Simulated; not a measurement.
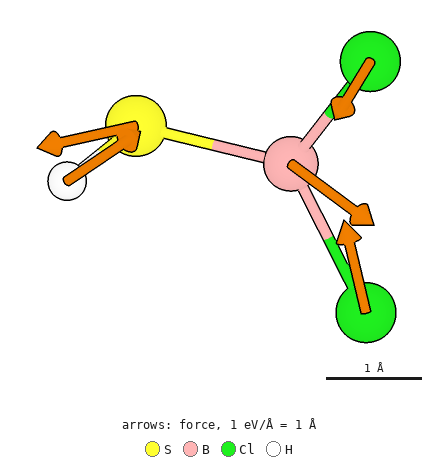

Starting geometry of BHSCl₂ with the computed forces as orange arrows. Style: ball-and-stick. Shown at a tilt.

The run prepares an end point of a later path (hydrogen shift) calculation, from a guessed geometry.

All numbers below come from RKS PBE-D4/def2-SVP.

Input file:
```yaml
crystal:
  periodic: [false, false, false]
  atoms:
    - { symbol: S, position_ang: [-0.7612, 1.1888, 0.3443] }
    - { symbol: B, position_ang: [0.0211, -0.4499, 0.1976] }
    - { symbol: Cl, position_ang: [1.5923, -0.7508, 1.0459] }
    - { symbol: Cl, position_ang: [-0.6757, -1.7717, -0.8115] }
    - { symbol: H, position_ang: [-0.1266, 1.71, -0.8177] }
basis:
  gaussian: { orbitals: def2-SVP }
hamiltonian:
  xc: pbe
  dispersion: d4
relax:
  f_tol: 0.02
  max_steps: 50
```

Command:
```bash
dft run input.yaml --threads 1 --pin off --max-ram 2048MiB --backend cpu --events-out ev --progress --plain --runs-dir out
```

### Is this structure relaxed? If not, where do the atoms go?

It isn't relaxed: the largest force vector, on B atoms, is 1.30 eV/Å. The final displacements follow the starting forces only in part (cosine between the two patterns 0.41). After 10 accepted moves (11 points after the start) the energy has fallen by 63.7 kJ/mol. The largest force component goes from 1 to 0.015 eV/Å. The line search rejected the trial step at point 1 of the run. The largest move after the best rigid fit is that of H5, 0.89 Å. By element the largest moves are H 0.89 Å, S 0.75 Å, Cl 0.45 Å, B 0.23 Å. Among the contacts that change: S1–H5 1.423 → 1.363 Å, B2–Cl3 1.811 → 1.761 Å, B2–Cl4 1.803 → 1.763 Å, S1–B2 1.822 → 1.802 Å. Among the angles between lasting bonds that change: B2–S1–H5 94.1° → 96.2°. Groups turn about S1–B2 by about 85°. The run took of the order of 40 core-seconds on a shared host.
